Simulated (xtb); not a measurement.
# BSi2N2H7 (SMILES B1N[SiH2]N[SiH2]1): GFN2-xTB

What is the vertical ionisation energy of BSi2N2H7 at GFN2-xTB? 

Program for the calculation: xtb 6.7.1.

14 further runs of the same task are left out: 14 set aside as unsound or not needed.

## (1) The system as given

The species is BSi2N2H7 (12 atoms), meant as a singlet with charge 0. SMILES: `B1N[SiH2]N[SiH2]1`. Geometry: relaxed at GFN2-xTB. This is one conformer, not always the lowest.

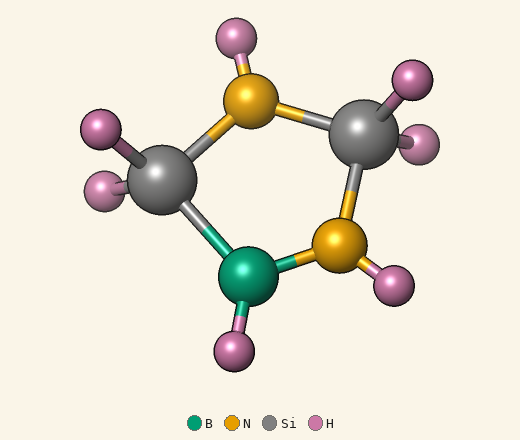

The structure, seen from a chosen angle (boron teal, nitrogen amber, silicon grey, hydrogen pink).

## (2) Energy and forces at GFN2-xTB

Input file struc.tmol:

```
$coord
     -2.304426522675      1.756519330101      0.156714987515  b
     -0.693567282260      1.359960302848      2.197127873319  n
      1.920434174151     -0.664541088986      1.941051086171  si
      1.449967958164     -1.537764633914     -1.137445051673  n
     -1.146364558982     -0.210836743724     -2.758282046026  si
     -4.043824934087      3.123244852475      0.383047485462  h
     -0.985983502785      2.219577819679      3.872766925286  h
      4.233364464387      0.803738315326      2.367581169760  h
      1.633403673082     -2.731296756967      3.766375344469  h
      2.624980765195     -2.759226909089     -1.991828027139  h
     -0.082014113809      1.017390750976     -5.036195711173  h
     -2.605970120381     -2.376746341464     -3.760914035969  h
$end
```

On the command line:

```console
$ xtb --grad -- struc.tmol | tee xtb.out
```

Output:

```text
* xtb version 6.7.1
   ID    Z sym.   atoms
    1    5 b      1
    2    7 n      2, 4
    3   14 si     3, 5
    4    1 h      6-12

           -------------------------------------------------
          |                Calculation Setup                |
           -------------------------------------------------

          program call               : xtb --grad -- struc.tmol
          coordinate file            : struc.tmol
          omp threads                :                     1

molecular fragmentation (1/2 indicates fragments):
111111112112
# atoms in fragment 1/2:    10     2
 fragment masses (1/2) :      100.04        2.02
CMA distance (Bohr)    :   2.584
constraining FC (au)   :  0.0500

           -------------------------------------------------
          |                 G F N 2 - x T B                 |
           -------------------------------------------------

      * Hamiltonian:
        H0-scaling (s, p, d)           1.850000    2.230000    2.230000
        zeta-weighting                 0.500000
      * Dispersion:
        s8                             2.700000
        a1                             0.520000
        a2                             5.000000
        s9                             5.000000
      * Repulsion:
        kExp                           1.500000    1.000000
        rExp                           1.000000
      * Coulomb:
        alpha                          2.000000
        third order                    shell-resolved
        anisotropic                    true
        a3                             3.000000
        a5                             4.000000
        cn-shift                       1.200000
        cn-exp                         4.000000
        max-rad                        5.000000

          ...................................................
          :                      SETUP                      :
          :.................................................:
          :  # basis functions                  39          :
          :  # atomic orbitals                  37          :
          :  # shells                           19          :
          :  # electrons                        28          :
          :  max. iterations                   250          :
          :  Hamiltonian                  GFN2-xTB          :
          :  restarted?                      false          :
          :  GBSA solvation                  false          :
          :  PC potential                    false          :
          :  electronic temp.          300.0000000     K    :
          :  accuracy                    1.0000000          :
          :  -> integral cutoff          0.2500000E+02      :
          :  -> integral neglect         0.1000000E-07      :
          :  -> SCF convergence          0.1000000E-05 Eh   :
          :  -> wf. convergence          0.1000000E-03 e    :
          :  Broyden damping             0.4000000          :
          :  net charge                          0          :
          :  unpaired electrons                  0          :
          ...................................................

 iter      E             dE          RMSdq      gap      omega  full diag
   1    -14.2052017 -0.142052E+02  0.786E+00    3.97       0.0  T
   2    -14.3232445 -0.118043E+00  0.566E+00    3.18       1.0  T
   3    -14.3228758  0.368647E-03  0.324E+00    3.54       1.0  T
   4    -14.3254680 -0.259217E-02  0.222E+00    3.37       1.0  T
   5    -14.3483154 -0.228474E-01  0.500E-01    3.55       1.0  T
   6    -14.3487273 -0.411895E-03  0.299E-01    3.54       1.0  T
   7    -14.3488143 -0.869942E-04  0.144E-01    3.53       1.0  T
   8    -14.3488083  0.602671E-05  0.740E-02    3.53       1.0  T
   9    -14.3488370 -0.287234E-04  0.403E-02    3.53       1.0  T
  10    -14.3488390 -0.197953E-05  0.249E-02    3.53       1.2  T
  11    -14.3488386  0.346921E-06  0.966E-03    3.53       3.0  T
  12    -14.3488393 -0.631863E-06  0.160E-03    3.53      18.0  T
  13    -14.3488393 -0.107682E-08  0.608E-04    3.53      47.5  T
  14    -14.3488393 -0.355664E-08  0.452E-04    3.53      63.9  T

   *** convergence criteria satisfied after 14 iterations ***

         #    Occupation            Energy/Eh            Energy/eV
      -------------------------------------------------------------
         1        2.0000           -0.7375202             -20.0689
       ...           ...                  ...                  ...
         8        2.0000           -0.4408280             -11.9955
         9        2.0000           -0.4178866             -11.3713
        10        2.0000           -0.4150699             -11.2946
        11        2.0000           -0.4116828             -11.2025
        12        2.0000           -0.4016227             -10.9287
        13        2.0000           -0.3644978              -9.9185
        14        2.0000           -0.3531306              -9.6092 (HOMO)
        15                         -0.2234872              -6.0814 (LUMO)
        16                         -0.1804931              -4.9115
        17                         -0.1606232              -4.3708
        18                         -0.1493010              -4.0627
        19                         -0.1178751              -3.2075
       ...                                ...                  ...
        37                          0.8475205              23.0622
      -------------------------------------------------------------
                  HL-Gap            0.1296433 Eh            3.5278 eV
             Fermi-level           -0.2883089 Eh           -7.8453 eV

 SCC (total)                   0 d,  0 h,  0 min,  0.009 sec
 SCC setup                      ...        0 min,  0.000 sec (  1.030%)
 Dispersion                     ...        0 min,  0.000 sec (  0.644%)
 classical contributions        ...        0 min,  0.000 sec (  0.227%)
 integral evaluation            ...        0 min,  0.001 sec ( 14.053%)
 iterations                     ...        0 min,  0.005 sec ( 54.321%)
 molecular gradient             ...        0 min,  0.003 sec ( 28.447%)
 printout                       ...        0 min,  0.000 sec (  1.128%)

         :::::::::::::::::::::::::::::::::::::::::::::::::::::
         ::                     SUMMARY                     ::
         :::::::::::::::::::::::::::::::::::::::::::::::::::::
         :: total energy             -14.193337517324 Eh    ::
         :: gradient norm              0.000523714781 Eh/a0 ::
         :: HOMO-LUMO gap              3.527773946283 eV    ::
         ::.................................................::
         :: SCC energy               -14.348827345187 Eh    ::
         :: -> isotropic ES            0.062355933791 Eh    ::
         :: -> anisotropic ES          0.006234563273 Eh    ::
         :: -> anisotropic XC          0.000308671457 Eh    ::
         :: -> dispersion             -0.008927473618 Eh    ::
         :: repulsion energy           0.155489827863 Eh    ::
         :: add. restraining           0.000000000000 Eh    ::
         :: total charge               0.000000000000 e     ::
         :::::::::::::::::::::::::::::::::::::::::::::::::::::

           -------------------------------------------------
          |                Property Printout                |
           -------------------------------------------------

    * Orbital Energies and Occupations

         #    Occupation            Energy/Eh            Energy/eV
      -------------------------------------------------------------
         1        2.0000           -0.7375202             -20.0689
         2        2.0000           -0.6884663             -18.7341
         3        2.0000           -0.5717153             -15.5572
         4        2.0000           -0.5423094             -14.7570
         5        2.0000           -0.4988072             -13.5732
         6        2.0000           -0.4683445             -12.7443
         7        2.0000           -0.4558439             -12.4041
         8        2.0000           -0.4408280             -11.9955
         9        2.0000           -0.4178866             -11.3713
        10        2.0000           -0.4150699             -11.2946
        11        2.0000           -0.4116828             -11.2025
        12        2.0000           -0.4016227             -10.9287
        13        2.0000           -0.3644978              -9.9185
        14        2.0000           -0.3531306              -9.6092 (HOMO)
        15                         -0.2234872              -6.0814 (LUMO)
        16                         -0.1804931              -4.9115
        17                         -0.1606232              -4.3708
        18                         -0.1493010              -4.0627
        19                         -0.1178751              -3.2075
        20                         -0.1108530              -3.0165
        21                         -0.0922576              -2.5105
        22                         -0.0174287              -0.4743
        23                         -0.0152318              -0.4145
        24                          0.0208053               0.5661
        25                          0.0315439               0.8584
       ...                                ...                  ...
        37                          0.8475205              23.0622
      -------------------------------------------------------------
                  HL-Gap            0.1296433 Eh            3.5278 eV
             Fermi-level           -0.2883089 Eh           -7.8453 eV

     #   Z          covCN         q      C6AA      α(0)
     1   5 b        2.785     0.177    18.628     7.215
     2   7 n        2.541    -0.367    29.511     8.068
     3  14 si       3.756     0.517    96.538    18.804
     4   7 n        2.500    -0.455    31.994     8.400
     5  14 si       3.816     0.444    98.190    18.957
     6   1 h        0.937    -0.133     6.888     4.103
     7   1 h        0.861     0.131     1.534     1.940
     8   1 h        0.917    -0.103     5.674     3.725
     9   1 h        0.917    -0.103     5.680     3.728
    10   1 h        0.861     0.130     1.545     1.947
    11   1 h        0.913    -0.119     6.274     3.918
    12   1 h        0.913    -0.119     6.277     3.919

 Mol. C6AA /au·bohr⁶  :       2465.617669
 Mol. C8AA /au·bohr⁸  :      87503.281603
 Mol. α(0) /au        :         84.724837

Wiberg/Mayer (AO) data.
largest (>0.10) Wiberg bond orders for each atom

 ---------------------------------------------------------------------------
     #   Z sym  total        # sym  WBO       # sym  WBO       # sym  WBO
 ---------------------------------------------------------------------------
     1   5 b    3.437 --     2 n    1.460     6 h    0.971     5 si   0.871
     2   7 n    3.427 --     1 b    1.460     7 h    0.971     3 si   0.924
     3  14 si   3.865 --     4 n    1.170     2 n    0.924     9 h    0.871
                             8 h    0.871
     4   7 n    3.273 --     3 si   1.170    10 h    0.977     5 si   0.945
     5  14 si   3.564 --     4 n    0.945    12 h    0.881    11 h    0.881
                             1 b    0.871
     6   1 h    0.982 --     1 b    0.971
     7   1 h    0.983 --     2 n    0.971
     8   1 h    0.989 --     3 si   0.871
     9   1 h    0.989 --     3 si   0.871
    10   1 h    0.983 --     4 n    0.977
    11   1 h    0.986 --     5 si   0.881
    12   1 h    0.986 --     5 si   0.881
 ---------------------------------------------------------------------------

Topologies differ in total number of bonds
Writing topology from bond orders to xtbtopo.mol

molecular dipole:
                 x           y           z       tot (Debye)
 q only:        0.138      -0.050       0.127
   full:        0.260       0.068       0.670       1.835
molecular quadrupole (traceless):
                xx          xy          yy          xz          yz          zz
 q only:       -0.015      -0.101      -0.711       1.081      -0.234       0.726
  q+dip:       -0.495       0.048       0.588      -1.344       0.867      -0.094
   full:        0.126      -1.263       0.178      -0.788       0.926      -0.304

           -------------------------------------------------
          | TOTAL ENERGY              -14.193337517324 Eh   |
          | GRADIENT NORM               0.000523714781 Eh/α |
          | HOMO-LUMO GAP               3.527773946283 eV   |
           -------------------------------------------------

------------------------------------------------------------------------
------------------------------------------------------------------------
 total:
 * wall-time:     0 d,  0 h,  0 min,  0.019 sec
 *  cpu-time:     0 d,  0 h,  0 min,  0.019 sec
 * ratio c/w:     1.000 speedup
 SCF:
 * wall-time:     0 d,  0 h,  0 min,  0.009 sec
 *  cpu-time:     0 d,  0 h,  0 min,  0.009 sec
 * ratio c/w:     1.000 speedup
```

Standard error:

```text
normal termination of xtb
```

Wall time 0.047 s (1 thread of Intel Xeon Platinum 8488C (Sapphire Rapids), shared host).

[end of part 1 of 2]
